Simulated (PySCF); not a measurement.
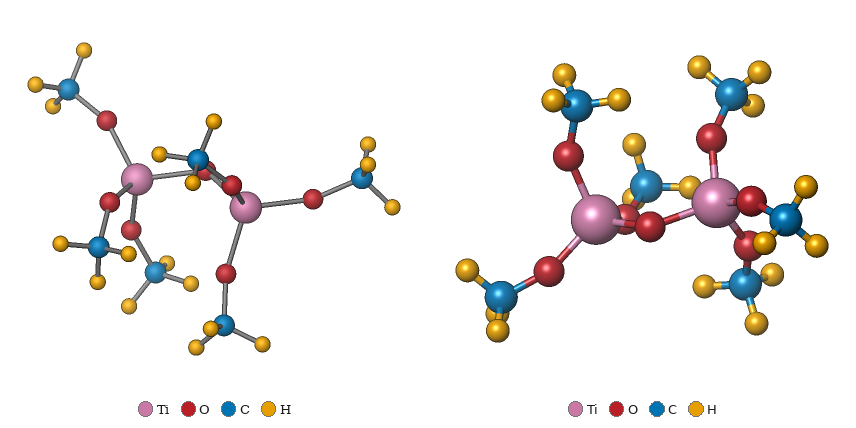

Both panels show the same species.

Charge 0, singlet. Computed geometry: PBE0-D3(BJ)/def2-SVP optimisation. No frequency run is at hand to confirm it as a minimum.

Describe the molecule.

Formula C6H18O7Ti2. This geometry has C1 symmetry.

Time and hardware: the PBE0-D3(BJ)/def2-SVP geometry optimisation behind this (33 atoms in its input) took 24 min of wall time on 2 threads of AMD EPYC 9R45, with a peak memory of 4 GiB. The host was shared with other jobs.
